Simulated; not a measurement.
**Molecular dynamics, with input and output: AlHCl2 (part 1 of 3)**

AlHCl2, computed with RKS r2SCAN-D4/def2-SVP.

It belongs to a series of runs on one base structure; here: dynamics from the start. Figures and captions count atoms from 1; the log counts them from 0 in places.

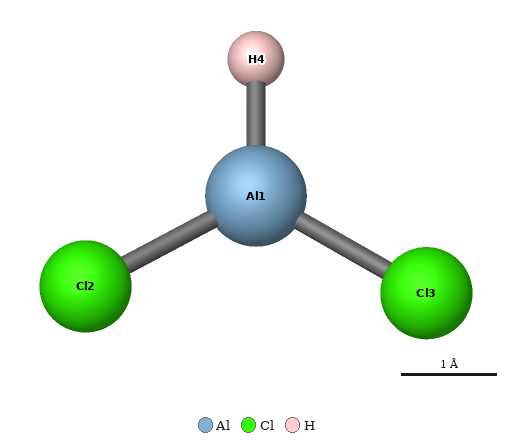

The starting structure (ball-and-stick view, seen at a tilt; atoms are numbered from 1 in the order of the input). Sticks mark near contacts. Bond lengths as drawn: Al–Cl 2.09 Å and Al–H 1.57 Å.

### Input
```yaml
crystal:
  periodic: [false, false, false]
  atoms:
    - { symbol: Al, position_ang: [0.017464, 0.0, 0.010089] }
    - { symbol: Cl, position_ang: [0.052507, 0.0, 2.104522] }
    - { symbol: Cl, position_ang: [1.84881, 0.0, -1.006793] }
    - { symbol: H, position_ang: [-1.338581, 0.0, -0.772818] }
basis:
  gaussian: { orbitals: def2-SVP }
hamiltonian:
  xc: r2scan
  dispersion: d4
md:
  timestep: 0.25
  n_steps: 166
  ensemble: nve
  temperature: 100.0
  initial_velocities: maxwell_boltzmann
  seed: 289001
```

Hardware: 2 threads of Arm Neoverse V1, 24 GiB of memory available, shared host.

Launched with:
```bash
dft run input.yaml --threads 2 --pin off --max-ram 3072MiB --backend cpu --events-out ev --progress --plain --runs-dir out
```

### What the program printed
```
Engine: dft, aarch64-unknown-linux-gnu
Functional definition: r2SCAN
  parameter k0 = 0.174
  parameter k1 = 0.065
  parameter a1 = 4.9479
  exchange = r2scan_x(k0 = k0, k1 = k1, a1 = a1)
  correlation = r2scan_c
641 factors; their error is unknown
mean field evaluation 1: about -31649.3523 eV, gradient 1.6e1 eV
mean field evaluation 2: about -31649.4347 eV, gradient 1.5e1 eV
mean field evaluation 4: about -31650.0383 eV, gradient 3.1e-1 eV
mean field evaluation 8: about -31649.9953 eV, gradient 3.4e-3 eV
mean field -31649.99531985 eV, -1163.1158748670 hartree, gradient 6.4e-5 eV, S^2 0.000000; 0 other end points of the search recorded, 0 dependent functions left out
the calculation of the forces begins
reference -31649.99532889 eV, -1163.1158751993 hartree; 24, 24 occupied and 35, 35 virtual orbitals, 641 factors
md step     0: t =     0.00 fs  T =   100.0 K  F+E_penalty+E_count = -31650.01482624 eV  E_kin = 0.025852 eV  conserved = -31649.98897424 eV  (24 SCF iters)
these checks for a lower state are left out or cut short: starts, cluster_reference, orbital_swaps, neighbouring_geometries, increment
641 factors; their error is unknown
mean field evaluation 16: about -31649.9953 eV, gradient 1.4e-5 eV
mean field -31649.99527897 eV, -1163.1158733648 hartree, gradient 7.4e-5 eV, S^2 0.000000; 0 other end points of the search recorded, 0 dependent functions left out
the calculation of the forces begins
reference -31649.99528801 eV, -1163.1158736971 hartree; 24, 24 occupied and 35, 35 virtual orbitals, 641 factors
md step     1: t =     0.25 fs  T =    99.8 K  F+E_penalty+E_count = -31650.01478332 eV  E_kin = 0.025809 eV  conserved = -31649.98897416 eV  (19 SCF iters)
[... from here on the SCF iterations and repeated set-up lines of each step are left out, up to the last step ...]
md step     2: t =     0.50 fs  T =    99.4 K  F+E_penalty+E_count = -31650.01465884 eV  E_kin = 0.025685 eV  conserved = -31649.98897405 eV  (19 SCF iters)
md step     3: t =     0.75 fs  T =    98.6 K  F+E_penalty+E_count = -31650.01445585 eV  E_kin = 0.025482 eV  conserved = -31649.98897373 eV  (19 SCF iters)
md step     4: t =     1.00 fs  T =    97.5 K  F+E_penalty+E_count = -31650.01417942 eV  E_kin = 0.025206 eV  conserved = -31649.98897333 eV  (19 SCF iters)
md step     5: t =     1.25 fs  T =    96.2 K  F+E_penalty+E_count = -31650.01383612 eV  E_kin = 0.024863 eV  conserved = -31649.98897283 eV  (20 SCF iters)
md step     6: t =     1.50 fs  T =    94.6 K  F+E_penalty+E_count = -31650.01343385 eV  E_kin = 0.024462 eV  conserved = -31649.98897227 eV  (19 SCF iters)
md step     7: t =     1.75 fs  T =    92.9 K  F+E_penalty+E_count = -31650.01298157 eV  E_kin = 0.024010 eV  conserved = -31649.98897167 eV  (19 SCF iters)
md step     8: t =     2.00 fs  T =    91.0 K  F+E_penalty+E_count = -31650.01248896 eV  E_kin = 0.023518 eV  conserved = -31649.98897102 eV  (19 SCF iters)
md step     9: t =     2.25 fs  T =    89.0 K  F+E_penalty+E_count = -31650.01196622 eV  E_kin = 0.022996 eV  conserved = -31649.98897038 eV  (19 SCF iters)
md step    10: t =     2.50 fs  T =    86.9 K  F+E_penalty+E_count = -31650.01142359 eV  E_kin = 0.022454 eV  conserved = -31649.98896976 eV  (20 SCF iters)
md step    11: t =     2.75 fs  T =    84.7 K  F+E_penalty+E_count = -31650.01087113 eV  E_kin = 0.021902 eV  conserved = -31649.98896916 eV  (18 SCF iters)
md step    12: t =     3.00 fs  T =    82.6 K  F+E_penalty+E_count = -31650.01031840 eV  E_kin = 0.021350 eV  conserved = -31649.98896862 eV  (19 SCF iters)
md step    13: t =     3.25 fs  T =    80.5 K  F+E_penalty+E_count = -31650.00977419 eV  E_kin = 0.020806 eV  conserved = -31649.98896814 eV  (19 SCF iters)
md step    14: t =     3.50 fs  T =    78.4 K  F+E_penalty+E_count = -31650.00924625 eV  E_kin = 0.020279 eV  conserved = -31649.98896774 eV  (19 SCF iters)
md step    15: t =     3.75 fs  T =    76.5 K  F+E_penalty+E_count = -31650.00874111 eV  E_kin = 0.019774 eV  conserved = -31649.98896742 eV  (18 SCF iters)
md step    16: t =     4.00 fs  T =    74.6 K  F+E_penalty+E_count = -31650.00826387 eV  E_kin = 0.019297 eV  conserved = -31649.98896720 eV  (18 SCF iters)
md step    17: t =     4.25 fs  T =    72.9 K  F+E_penalty+E_count = -31650.00781810 eV  E_kin = 0.018851 eV  conserved = -31649.98896708 eV  (19 SCF iters)
md step    18: t =     4.50 fs  T =    71.3 K  F+E_penalty+E_count = -31650.00740578 eV  E_kin = 0.018439 eV  conserved = -31649.98896707 eV  (18 SCF iters)
md step    19: t =     4.75 fs  T =    69.9 K  F+E_penalty+E_count = -31650.00702725 eV  E_kin = 0.018060 eV  conserved = -31649.98896715 eV  (18 SCF iters)
md step    20: t =     5.00 fs  T =    68.5 K  F+E_penalty+E_count = -31650.00668120 eV  E_kin = 0.017714 eV  conserved = -31649.98896733 eV  (18 SCF iters)
md step    21: t =     5.25 fs  T =    67.3 K  F+E_penalty+E_count = -31650.00636484 eV  E_kin = 0.017397 eV  conserved = -31649.98896760 eV  (19 SCF iters)
md step    22: t =     5.50 fs  T =    66.2 K  F+E_penalty+E_count = -31650.00607390 eV  E_kin = 0.017106 eV  conserved = -31649.98896795 eV  (18 SCF iters)
md step    23: t =     5.75 fs  T =    65.1 K  F+E_penalty+E_count = -31650.00580291 eV  E_kin = 0.016835 eV  conserved = -31649.98896836 eV  (18 SCF iters)
md step    24: t =     6.00 fs  T =    64.1 K  F+E_penalty+E_count = -31650.00554531 eV  E_kin = 0.016576 eV  conserved = -31649.98896883 eV  (18 SCF iters)
md step    25: t =     6.25 fs  T =    63.1 K  F+E_penalty+E_count = -31650.00529376 eV  E_kin = 0.016324 eV  conserved = -31649.98896932 eV  (23 SCF iters)
md step    26: t =     6.50 fs  T =    62.2 K  F+E_penalty+E_count = -31650.00504039 eV  E_kin = 0.016071 eV  conserved = -31649.98896983 eV  (20 SCF iters)
md step    27: t =     6.75 fs  T =    61.1 K  F+E_penalty+E_count = -31650.00477709 eV  E_kin = 0.015807 eV  conserved = -31649.98897034 eV  (19 SCF iters)
md step    28: t =     7.00 fs  T =    60.1 K  F+E_penalty+E_count = -31650.00449583 eV  E_kin = 0.015525 eV  conserved = -31649.98897083 eV  (19 SCF iters)
md step    29: t =     7.25 fs  T =    58.9 K  F+E_penalty+E_count = -31650.00418898 eV  E_kin = 0.015218 eV  conserved = -31649.98897130 eV  (19 SCF iters)
md step    30: t =     7.50 fs  T =    57.6 K  F+E_penalty+E_count = -31650.00384957 eV  E_kin = 0.014878 eV  conserved = -31649.98897168 eV  (19 SCF iters)
md step    31: t =     7.75 fs  T =    56.1 K  F+E_penalty+E_count = -31650.00347167 eV  E_kin = 0.014500 eV  conserved = -31649.98897198 eV  (19 SCF iters)
md step    32: t =     8.00 fs  T =    54.5 K  F+E_penalty+E_count = -31650.00305061 eV  E_kin = 0.014078 eV  conserved = -31649.98897219 eV  (20 SCF iters)
md step    33: t =     8.25 fs  T =    52.6 K  F+E_penalty+E_count = -31650.00258313 eV  E_kin = 0.013611 eV  conserved = -31649.98897221 eV  (19 SCF iters)
md step    34: t =     8.50 fs  T =    50.7 K  F+E_penalty+E_count = -31650.00206793 eV  E_kin = 0.013096 eV  conserved = -31649.98897220 eV  (19 SCF iters)
md step    35: t =     8.75 fs  T =    48.5 K  F+E_penalty+E_count = -31650.00150528 eV  E_kin = 0.012533 eV  conserved = -31649.98897207 eV  (20 SCF iters)
md step    36: t =     9.00 fs  T =    46.1 K  F+E_penalty+E_count = -31650.00089741 eV  E_kin = 0.011926 eV  conserved = -31649.98897182 eV  (20 SCF iters)
md step    37: t =     9.25 fs  T =    43.6 K  F+E_penalty+E_count = -31650.00024848 eV  E_kin = 0.011277 eV  conserved = -31649.98897145 eV  (19 SCF iters)
md step    38: t =     9.50 fs  T =    41.0 K  F+E_penalty+E_count = -31649.99956467 eV  E_kin = 0.010593 eV  conserved = -31649.98897119 eV  (19 SCF iters)
md step    39: t =     9.75 fs  T =    38.2 K  F+E_penalty+E_count = -31649.99885321 eV  E_kin = 0.009883 eV  conserved = -31649.98897063 eV  (19 SCF iters)
md step    40: t =    10.00 fs  T =    35.4 K  F+E_penalty+E_count = -31649.99812343 eV  E_kin = 0.009153 eV  conserved = -31649.98896999 eV  (18 SCF iters)
md step    41: t =    10.25 fs  T =    32.6 K  F+E_penalty+E_count = -31649.99738564 eV  E_kin = 0.008416 eV  conserved = -31649.98896930 eV  (19 SCF iters)
md step    42: t =    10.50 fs  T =    29.7 K  F+E_penalty+E_count = -31649.99665101 eV  E_kin = 0.007682 eV  conserved = -31649.98896857 eV  (18 SCF iters)
md step    43: t =    10.75 fs  T =    26.9 K  F+E_penalty+E_count = -31649.99593115 eV  E_kin = 0.006963 eV  conserved = -31649.98896784 eV  (18 SCF iters)
md step    44: t =    11.00 fs  T =    24.3 K  F+E_penalty+E_count = -31649.99523773 eV  E_kin = 0.006271 eV  conserved = -31649.98896714 eV  (19 SCF iters)
md step    45: t =    11.25 fs  T =    21.7 K  F+E_penalty+E_count = -31649.99458208 eV  E_kin = 0.005616 eV  conserved = -31649.98896648 eV  (18 SCF iters)
md step    46: t =    11.50 fs  T =    19.4 K  F+E_penalty+E_count = -31649.99397470 eV  E_kin = 0.005009 eV  conserved = -31649.98896590 eV  (19 SCF iters)
md step    47: t =    11.75 fs  T =    17.3 K  F+E_penalty+E_count = -31649.99342492 eV  E_kin = 0.004460 eV  conserved = -31649.98896541 eV  (19 SCF iters)
md step    48: t =    12.00 fs  T =    15.4 K  F+E_penalty+E_count = -31649.99294054 eV  E_kin = 0.003975 eV  conserved = -31649.98896504 eV  (19 SCF iters)
md step    49: t =    12.25 fs  T =    13.8 K  F+E_penalty+E_count = -31649.99252750 eV  E_kin = 0.003563 eV  conserved = -31649.98896480 eV  (19 SCF iters)
md step    50: t =    12.50 fs  T =    12.5 K  F+E_penalty+E_count = -31649.99218970 eV  E_kin = 0.003225 eV  conserved = -31649.98896469 eV  (25 SCF iters)
md step    51: t =    12.75 fs  T =    11.5 K  F+E_penalty+E_count = -31649.99192884 eV  E_kin = 0.002964 eV  conserved = -31649.98896473 eV  (17 SCF iters)
md step    52: t =    13.00 fs  T =    10.8 K  F+E_penalty+E_count = -31649.99174438 eV  E_kin = 0.002779 eV  conserved = -31649.98896490 eV  (19 SCF iters)
md step    53: t =    13.25 fs  T =    10.3 K  F+E_penalty+E_count = -31649.99163356 eV  E_kin = 0.002668 eV  conserved = -31649.98896520 eV  (18 SCF iters)
md step    54: t =    13.50 fs  T =    10.2 K  F+E_penalty+E_count = -31649.99159158 eV  E_kin = 0.002626 eV  conserved = -31649.98896562 eV  (18 SCF iters)
md step    55: t =    13.75 fs  T =    10.2 K  F+E_penalty+E_count = -31649.99161178 eV  E_kin = 0.002646 eV  conserved = -31649.98896613 eV  (19 SCF iters)
md step    56: t =    14.00 fs  T =    10.5 K  F+E_penalty+E_count = -31649.99168593 eV  E_kin = 0.002719 eV  conserved = -31649.98896672 eV  (18 SCF iters)
md step    57: t =    14.25 fs  T =    11.0 K  F+E_penalty+E_count = -31649.99180462 eV  E_kin = 0.002837 eV  conserved = -31649.98896736 eV  (19 SCF iters)
md step    58: t =    14.50 fs  T =    11.6 K  F+E_penalty+E_count = -31649.99195760 eV  E_kin = 0.002990 eV  conserved = -31649.98896803 eV  (18 SCF iters)
md step    59: t =    14.75 fs  T =    12.2 K  F+E_penalty+E_count = -31649.99213425 eV  E_kin = 0.003166 eV  conserved = -31649.98896869 eV  (19 SCF iters)
md step    60: t =    15.00 fs  T =    13.0 K  F+E_penalty+E_count = -31649.99232395 eV  E_kin = 0.003355 eV  conserved = -31649.98896932 eV  (18 SCF iters)
md step    61: t =    15.25 fs  T =    13.7 K  F+E_penalty+E_count = -31649.99251656 eV  E_kin = 0.003547 eV  conserved = -31649.98896990 eV  (18 SCF iters)
md step    62: t =    15.50 fs  T =    14.4 K  F+E_penalty+E_count = -31649.99270273 eV  E_kin = 0.003732 eV  conserved = -31649.98897041 eV  (19 SCF iters)
md step    63: t =    15.75 fs  T =    15.1 K  F+E_penalty+E_count = -31649.99287408 eV  E_kin = 0.003903 eV  conserved = -31649.98897062 eV  (19 SCF iters)
md step    64: t =    16.00 fs  T =    15.7 K  F+E_penalty+E_count = -31649.99302430 eV  E_kin = 0.004053 eV  conserved = -31649.98897093 eV  (19 SCF iters)
md step    65: t =    16.25 fs  T =    16.2 K  F+E_penalty+E_count = -31649.99314809 eV  E_kin = 0.004177 eV  conserved = -31649.98897113 eV  (19 SCF iters)
md step    66: t =    16.50 fs  T =    16.5 K  F+E_penalty+E_count = -31649.99324220 eV  E_kin = 0.004271 eV  conserved = -31649.98897121 eV  (18 SCF iters)
md step    67: t =    16.75 fs  T =    16.8 K  F+E_penalty+E_count = -31649.99330524 eV  E_kin = 0.004334 eV  conserved = -31649.98897117 eV  (19 SCF iters)
md step    68: t =    17.00 fs  T =    16.9 K  F+E_penalty+E_count = -31649.99333778 eV  E_kin = 0.004367 eV  conserved = -31649.98897111 eV  (19 SCF iters)
md step    69: t =    17.25 fs  T =    16.9 K  F+E_penalty+E_count = -31649.99334194 eV  E_kin = 0.004371 eV  conserved = -31649.98897085 eV  (19 SCF iters)
md step    70: t =    17.50 fs  T =    16.8 K  F+E_penalty+E_count = -31649.99332178 eV  E_kin = 0.004351 eV  conserved = -31649.98897049 eV  (18 SCF iters)
md step    71: t =    17.75 fs  T =    16.7 K  F+E_penalty+E_count = -31649.99328277 eV  E_kin = 0.004313 eV  conserved = -31649.98897006 eV  (19 SCF iters)
md step    72: t =    18.00 fs  T =    16.5 K  F+E_penalty+E_count = -31649.99323162 eV  E_kin = 0.004262 eV  conserved = -31649.98896957 eV  (18 SCF iters)
md step    73: t =    18.25 fs  T =    16.3 K  F+E_penalty+E_count = -31649.99317603 eV  E_kin = 0.004207 eV  conserved = -31649.98896904 eV  (19 SCF iters)
md step    74: t =    18.50 fs  T =    16.1 K  F+E_penalty+E_count = -31649.99312437 eV  E_kin = 0.004156 eV  conserved = -31649.98896849 eV  (19 SCF iters)
md step    75: t =    18.75 fs  T =    15.9 K  F+E_penalty+E_count = -31649.99308538 eV  E_kin = 0.004117 eV  conserved = -31649.98896793 eV  (19 SCF iters)
md step    76: t =    19.00 fs  T =    15.9 K  F+E_penalty+E_count = -31649.99306789 eV  E_kin = 0.004100 eV  conserved = -31649.98896739 eV  (19 SCF iters)
md step    77: t =    19.25 fs  T =    15.9 K  F+E_penalty+E_count = -31649.99308044 eV  E_kin = 0.004114 eV  conserved = -31649.98896690 eV  (26 SCF iters)
md step    78: t =    19.50 fs  T =    16.1 K  F+E_penalty+E_count = -31649.99313103 eV  E_kin = 0.004165 eV  conserved = -31649.98896645 eV  (19 SCF iters)
md step    79: t =    19.75 fs  T =    16.5 K  F+E_penalty+E_count = -31649.99322681 eV  E_kin = 0.004261 eV  conserved = -31649.98896607 eV  (19 SCF iters)
md step    80: t =    20.00 fs  T =    17.1 K  F+E_penalty+E_count = -31649.99337389 eV  E_kin = 0.004408 eV  conserved = -31649.98896577 eV  (18 SCF iters)
md step    81: t =    20.25 fs  T =    17.8 K  F+E_penalty+E_count = -31649.99357706 eV  E_kin = 0.004612 eV  conserved = -31649.98896556 eV  (18 SCF iters)
md step    82: t =    20.50 fs  T =    18.9 K  F+E_penalty+E_count = -31649.99383968 eV  E_kin = 0.004874 eV  conserved = -31649.98896546 eV  (18 SCF iters)
md step    83: t =    20.75 fs  T =    20.1 K  F+E_penalty+E_count = -31649.99416351 eV  E_kin = 0.005198 eV  conserved = -31649.98896545 eV  (18 SCF iters)
md step    84: t =    21.00 fs  T =    21.6 K  F+E_penalty+E_count = -31649.99454866 eV  E_kin = 0.005583 eV  conserved = -31649.98896555 eV  (19 SCF iters)
md step    85: t =    21.25 fs  T =    23.3 K  F+E_penalty+E_count = -31649.99499355 eV  E_kin = 0.006028 eV  conserved = -31649.98896577 eV  (19 SCF iters)
md step    86: t =    21.50 fs  T =    25.3 K  F+E_penalty+E_count = -31649.99549493 eV  E_kin = 0.006529 eV  conserved = -31649.98896608 eV  (18 SCF iters)
md step    87: t =    21.75 fs  T =    27.4 K  F+E_penalty+E_count = -31649.99604799 eV  E_kin = 0.007082 eV  conserved = -31649.98896647 eV  (18 SCF iters)
md step    88: t =    22.00 fs  T =    29.7 K  F+E_penalty+E_count = -31649.99664640 eV  E_kin = 0.007679 eV  conserved = -31649.98896695 eV  (18 SCF iters)
md step    89: t =    22.25 fs  T =    32.2 K  F+E_penalty+E_count = -31649.99728257 eV  E_kin = 0.008315 eV  conserved = -31649.98896750 eV  (18 SCF iters)
md step    90: t =    22.50 fs  T =    34.7 K  F+E_penalty+E_count = -31649.99794778 eV  E_kin = 0.008980 eV  conserved = -31649.98896811 eV  (18 SCF iters)
md step    91: t =    22.75 fs  T =    37.4 K  F+E_penalty+E_count = -31649.99863247 eV  E_kin = 0.009664 eV  conserved = -31649.98896875 eV  (19 SCF iters)
md step    92: t =    23.00 fs  T =    40.1 K  F+E_penalty+E_count = -31649.99932651 eV  E_kin = 0.010357 eV  conserved = -31649.98896941 eV  (19 SCF iters)
md step    93: t =    23.25 fs  T =    42.7 K  F+E_penalty+E_count = -31650.00001946 eV  E_kin = 0.011049 eV  conserved = -31649.98897007 eV  (18 SCF iters)
md step    94: t =    23.50 fs  T =    45.4 K  F+E_penalty+E_count = -31650.00070093 eV  E_kin = 0.011730 eV  conserved = -31649.98897071 eV  (18 SCF iters)
md step    95: t =    23.75 fs  T =    47.9 K  F+E_penalty+E_count = -31650.00136088 eV  E_kin = 0.012390 eV  conserved = -31649.98897130 eV  (19 SCF iters)
md step    96: t =    24.00 fs  T =    50.4 K  F+E_penalty+E_count = -31650.00198992 eV  E_kin = 0.013018 eV  conserved = -31649.98897185 eV  (19 SCF iters)
```

The r2SCAN-D4/def2-SVP dynamics run behind this (4 atoms in its input) needed 3.5 min (wall time) on 2 threads of Arm Neoverse V1. The machine was shared, so the time is rough. The program was a development build.
